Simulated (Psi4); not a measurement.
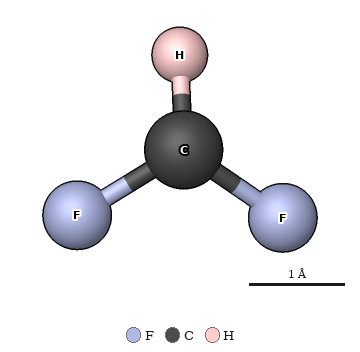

*The input geometry (ball-and-stick view, seen on its broad side).*

**Single-point calculation, with input and output: CHF$_{2}$**

- system: CHF$_{2}$, multiplicity 2
- method: B2GP-PLYP/jun-cc-pVDZ, UKS (Psi4 1.11)

The geometry comes from this level: PBE0-D4/def2-TZVP.

The input (calc.in):
```
memory 1600 mb

molecule system {
  0 2
  F     -1.208200     0.264600    -0.141700
  C      0.038600     0.063400     0.244400
  F      0.433100    -1.166800    -0.029600
  H      0.736500     0.838700    -0.073100
}

set reference uks
set scf_type pk

energy('b2gpplyp/jun-cc-pVDZ')
```

Launch command:
```bash
psi4 -n 1 calc.in calc.out
```

Log:
```
Psi4 1.11 release

   => Loading Basis Set <=

    Name: JUN-CC-PVDZ
    Role: ORBITAL
    Keyword: BASIS

         ---------------------------------------------------------
                                   SCF
                              UKS Reference
                        1 Threads,   1525 MiB Core
         ---------------------------------------------------------

  ==> Geometry <==

    Molecular point group: c1
    Full point group: C1

    Geometry (in Angstrom), charge = 0, multiplicity = 2:

       Center              X                  Y                   Z               Mass
    ------------   -----------------  -----------------  -----------------  -----------------
         F           -0.943122127750     0.569166390647    -0.133949753383    18.998403162730
         C            0.303677872250     0.367966390647     0.252150246617    12.000000000000
         F            0.698177872250    -0.862233609353    -0.021849753383    18.998403162730
         H            1.001577872250     1.143266390647    -0.065349753383     1.007825032230

  Running in c1 symmetry.

  Rotational constants: A =      2.26478  B =      0.36994  C =      0.32283 [cm^-1]
  Rotational constants: A =  67896.54118  B =  11090.50301  C =   9678.14717 [MHz]
  Nuclear repulsion =   70.538268333855825

  Charge       = 0
  Multiplicity = 2
  Electrons    = 25
  Nalpha       = 13
  Nbeta        = 12

  ==> Algorithm <==

  SCF Algorithm Type is PK.
  DIIS enabled.
  MOM disabled.
  Fractional occupation disabled.
  Guess Type is SAD.
  Energy threshold   = 1.00e-06
  Density threshold  = 1.00e-06
  Integral threshold = 1.00e-12

  ==> Primary Basis <==

  Basis Set: JUN-CC-PVDZ
    Blend: JUN-CC-PVDZ
    Number of shells: 27
    Number of basis functions: 59
    Number of Cartesian functions: 62
    Spherical Harmonics?: true
    Max angular momentum: 2

  ==> DFT Potential <==

   => LibXC <=

    Version 7.1.2

   => Composite Functional: B2GPPLYP <=

    B2GPPLYP Double Hybrid Exchange-Correlation Functional

    Deriv               =              1
    GGA                 =           TRUE
    Meta                =          FALSE

    Exchange Hybrid     =           TRUE
    MP2 Hybrid          =           TRUE

   => Exchange Functionals <=

    0.3500     XC_GGA_X_B88

   => Exact (HF) Exchange <=

    0.6500               HF

   => Correlation Functionals <=

    0.6400     XC_GGA_C_LYP

   => MP2 Correlation <=

    0.3600       MP2

   => LibXC Density Thresholds  <==

    XC_GGA_C_LYP:  1.00E-14
    XC_GGA_X_B88:  1.00E-15

   => Molecular Quadrature <=

    Radial Scheme          =       TREUTLER
    Pruning Scheme         =           NONE
    Nuclear Scheme         =       TREUTLER

    Blocking Scheme        =         OCTREE
    BS radius alpha        =              1
    Pruning alpha          =              1
    Radial Points          =             75
    Spherical Points       =            302
    Total Points           =          88657
    Total Blocks           =            720
    Max Points             =            256
    Max Functions          =             59
    Weights Tolerance      =       1.00E-15

  ==> Integral Setup <==

  Using in-core PK algorithm.
   Calculation information:
      Number of atoms:                   4
      Number of AO shells:              27
      Number of primitives:             77
      Number of atomic orbitals:        62
      Number of basis functions:        59

      Integral cutoff                 1.00e-12
      Number of threads:                 1

  Performing in-core PK
  Using 3134670 doubles for integral storage.
  We computed 71588 shell quartets total.
  Whereas there are 71631 unique shell quartets.

  ==> DiskJK: Disk-Based J/K Matrices <==

    J tasked:                  Yes
    K tasked:                  Yes
    wK tasked:                  No
    Memory [MiB]:              997
    Schwarz Cutoff:          1E-12

  Cached 100.0% of DFT collocation blocks in 0.144 [GiB].

  Minimum eigenvalue in the overlap matrix is 6.2595092999E-03.
  Reciprocal condition number of the overlap matrix is 1.0953039184E-03.
    Using symmetric orthogonalization.

  ==> Pre-Iterations <==

  SCF Guess: Superposition of Atomic Densities via on-the-fly atomic UHF (no occupation information).

   -------------------------
    Irrep   Nso     Nmo
   -------------------------
     A         59      59
   -------------------------
    Total      59      59
   -------------------------

  ==> Iterations <==

                        Total Energy        Delta E     RMS |[F,P]|

   @UKS iter SAD:  -237.41819978605869   -2.37418e+02   0.00000e+00
   @UKS iter   1:  -237.86859814773254   -4.50398e-01   5.08005e-03 ADIIS/DIIS
   @UKS iter   2:  -237.88340185051601   -1.48037e-02   4.17967e-03 ADIIS/DIIS
   @UKS iter   3:  -237.90223073852238   -1.88289e-02   5.39264e-04 ADIIS/DIIS
   @UKS iter   4:  -237.90292373988964   -6.93001e-04   1.10672e-04 ADIIS/DIIS
   @UKS iter   5:  -237.90299932190408   -7.55820e-05   4.28338e-05 DIIS
   @UKS iter   6:  -237.90300949556453   -1.01737e-05   1.67064e-05 DIIS
   @UKS iter   7:  -237.90301070679610   -1.21123e-06   4.60770e-06 DIIS
   @UKS iter   8:  -237.90301080610237   -9.93063e-08   1.12356e-06 DIIS
   @UKS iter   9:  -237.90301081199226   -5.88989e-09   3.63708e-07 DIIS
  Energy and wave function converged.

  ==> Post-Iterations <==

   Electrons on quadrature grid:
      Nalpha   =   12.9999999689 ; deviation = -3.114e-08
      Nbeta    =   11.9999994156 ; deviation = -5.844e-07
      Ntotal   =   24.9999993844 ; deviation = -6.156e-07

   @Spin Contamination Metric:   3.912807749E-03
   @S^2 Expected:                7.500000000E-01
   @S^2 Observed:                7.539128077E-01
   @S   Expected:                5.000000000E-01
   @S   Observed:                5.000000000E-01

    Orbital Energies [Eh]
    ---------------------

    Alpha Occupied:

       1A    -25.665518     2A    -25.665502     3A    -10.972144
       4A     -1.539616     5A     -1.477937     6A     -0.870395
       7A     -0.717453     8A     -0.709023     9A     -0.685488
      10A     -0.607601    11A     -0.570447    12A     -0.550613
      13A     -0.351630

    Alpha Virtual:

      14A      0.050001    15A      0.066237    16A      0.066901
      17A      0.076456    18A      0.209363    19A      0.222136
      20A      0.241415    21A      0.242912    22A      0.251670
      23A      0.276050    24A      0.280265    25A      0.313698
      26A      0.321518    27A      0.385607    28A      0.451800
      29A      0.637883    30A      0.722113    31A      0.767381
      32A      0.771190    33A      1.083047    34A      1.185191
      35A      1.198984    36A      1.528959    37A      1.550577
      38A      1.569851    39A      1.581048    40A      1.593307
      41A      1.602830    42A      1.639888    43A      1.787036
      44A      1.835990    45A      1.913290    46A      2.039826
      47A      2.467112    48A      2.488105    49A      2.676305
      50A      3.732638    51A      3.742062    52A      3.748306
      53A      3.772867    54A      3.810043    55A      3.970554
      56A      4.084507    57A      4.223936    58A      4.368195
      59A      4.373711

    Beta Occupied:

       1A    -25.661055     2A    -25.661037     3A    -10.950522
       4A     -1.525929     5A     -1.466926     6A     -0.834131
       7A     -0.703638     8A     -0.699850     9A     -0.631928
      10A     -0.574781    11A     -0.564887    12A     -0.537359

    Beta Virtual:

      13A      0.011402    14A      0.051958    15A      0.067018
      16A      0.067954    17A      0.104142    18A      0.209382
      19A      0.229451    20A      0.244040    21A      0.248993
      22A      0.253323    23A      0.280846    24A      0.295227
      25A      0.327797    26A      0.333829    27A      0.402061
      28A      0.455397    29A      0.686034    30A      0.748987
      31A      0.779083    32A      0.800251    33A      1.110694
      34A      1.223676    35A      1.229053    36A      1.559321
      37A      1.560131    38A      1.574939    39A      1.585875
      40A      1.616581    41A      1.628563    42A      1.645993
      43A      1.796783    44A      1.845888    45A      1.941766
      46A      2.050152    47A      2.470944    48A      2.495008
      49A      2.683867    50A      3.741648    51A      3.750544
      52A      3.759313    53A      3.782827    54A      3.816062
      55A      3.982620    56A      4.097181    57A      4.228632
      58A      4.374908    59A      4.379422

    Final Occupation by Irrep:
              A
    DOCC [    12 ]
    SOCC [     1 ]
    NA   [    13 ]
    NB   [    12 ]

  @UKS Final Energy:  -237.90301081199226

   => Energetics <=

    Nuclear Repulsion Energy =             70.5382683338558252
    One-Electron Energy =                -469.7855418563966623
    Two-Electron Energy =                 170.9397446173477704
    DFT Exchange-Correlation Energy =      -9.5954819067992112
    Empirical Dispersion Energy =           0.0000000000000000
    VV10 Nonlocal Energy =                  0.0000000000000000
    Total Energy =                       -237.9030108119922602

  UHF NO Occupations:
  HONO-2 :   11  A 1.9995975
  HONO-1 :   12  A 1.9989476
  HONO-0 :   13  A 1.0000000
  LUNO+0 :   14  A 0.0010524
  LUNO+1 :   15  A 0.0004025
  LUNO+2 :   16  A 0.0002908
  LUNO+3 :   17  A 0.0001199

Computation Completed

Properties will be evaluated at   0.000000,   0.000000,   0.000000 [a0]

Properties computed using the SCF density matrix

 Multipole Moments:

 ------------------------------------------------------------------------------------
     Multipole            Electronic (a.u.)      Nuclear  (a.u.)        Total (a.u.)
 ------------------------------------------------------------------------------------

 L = 1.  Multiply by 2.5417464519 to convert [e a0] to [Debye]
 Dipole X            :         -0.7400832            1.1700179            0.4299347
 Dipole Y            :         -0.8541833            1.3482436            0.4940603
 Dipole Z            :         -0.0723296            0.0857107            0.0133811
 Magnitude           :                                                    0.6550713

 ------------------------------------------------------------------------------------

	total time  =          4 seconds =       0.07 minutes

   => Loading Basis Set <=

    Name: (JUN-CC-PVDZ AUX)
    Role: RIFIT
    Keyword: DF_BASIS_MP2

	 --------------------------------------------------------
	                          DF-MP2
	      2nd-Order Density-Fitted Moller-Plesset Theory
	              UMP2 Wavefunction,   1 Threads

	 --------------------------------------------------------

	 --------------------------------------------------------
	                 NBF =    59, NAUX =   209
	 --------------------------------------------------------
	   CLASS    FOCC     OCC    AOCC    AVIR     VIR    FVIR
	   ALPHA       0      13      13      46      46       0
	    BETA       0      12      12      47      47       0
	 --------------------------------------------------------

	-----------------------------------------------------------
	 ==================> DF-MP2 Energies <====================
	-----------------------------------------------------------
	 Reference Energy          =    -237.9030108119922602 [Eh]
	 Singles Energy            =      -0.0000000000000000 [Eh]
	 Same-Spin Energy          =      -0.1560392683526213 [Eh]
	 Opposite-Spin Energy      =      -0.4146830074834065 [Eh]
	 Correlation Energy        =      -0.5707222758360277 [Eh]
	 Total Energy              =    -238.4737330878282933 [Eh]
	-----------------------------------------------------------
	 ================> DF-SCS-MP2 Energies <==================
	-----------------------------------------------------------
	 SCS Same-Spin Scale       =       0.3333333333333333 [-]
	 SCS Opposite-Spin Scale   =       1.2000000000000000 [-]
	 SCS Same-Spin Energy      =      -0.0520130894508738 [Eh]
	 SCS Opposite-Spin Energy  =      -0.4976196089800878 [Eh]
	 SCS Correlation Energy    =      -0.5496326984309616 [Eh]
	 SCS Total Energy          =    -238.4526435104232291 [Eh]
	-----------------------------------------------------------

    B2GPPLYP Energy Summary
    -----------------------
    DFT Reference Energy                  =  -237.9030108119922602
    Scaled MP2 Correlation                =    -0.2054600193009700
    @Final double-hybrid DFT total energy =  -238.1084708312932321

	total time  =          0 seconds =       0.00 minutes

    Psi4 run time: 0:00:04.37
```

Key numbers:

```tsv
quantity	value
outcome	converged
total energy	−238.108471 hartree
SCF energy	−237.903011 hartree
basis functions	59
⟨S²⟩	0.754
hardware	1 thread of Intel Xeon @ 2.90GHz (Ice Lake), 64 GiB of memory available, shared host
wall time	6 s
peak memory	0.4 GiB
```
